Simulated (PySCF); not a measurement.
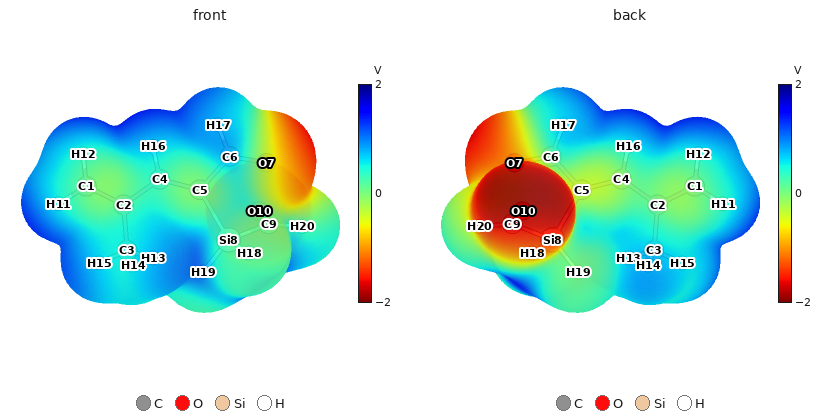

C7H10O2Si (SMILES C=C(C)/C=C(/C=O)[SiH2]C=O). The electrostatic potential painted on the density surface at 0.002 e/bohr³, seen from the front and from behind; the colour scale runs from red (negative) to blue (positive).

Geometry: GFN2-xTB.

These are results of PBE0/pcSseg-1, SCF density, gas phase, non-relativistic in PySCF 2.14.0, not measurements.

```xyz
20

C    -3.1081   -0.0081   -0.5052
C    -1.8591   -0.3167   -0.1329
C    -1.4580   -1.7402    0.0965
C    -0.9127    0.7585    0.0594
C     0.4195    0.7313    0.2811
C     1.0852    1.9996    0.5347
O     2.2677    2.0767    0.7886
Si    1.7522   -0.6224    0.3041
C     3.2322    0.2487   -0.5581
O     3.1623    0.6428   -1.6963
H    -3.8562   -0.7659   -0.6630
H    -3.4152    1.0082   -0.6866
H    -0.8375   -1.8281    0.9849
H    -0.8876   -2.1093   -0.7528
H    -2.3397   -2.3651    0.2137
H    -1.3765    1.7430    0.0266
H     0.4544    2.9076    0.5104
H     2.0969   -0.9588    1.6860
H     1.4054   -1.7875   -0.5061
H     4.1697    0.3964    0.0119
```

**Where is the surface potential most negative and most positive?**

The most negative region (about −1.9 V) lies over O10, the most positive (about +1.4 V) over Si8, H12 and H16. O10 is a likely acceptor of a hydrogen bond.

**How polar is the molecule by this calculation?**

Its dipole moment is 5.22 D.

Time and hardware: the PBE0/pcSseg-1 NMR shielding run behind this (20 atoms in its input) needed 74 s on one thread of Arm Neoverse V1, with a peak memory of 1 GiB. The host was shared with other jobs.
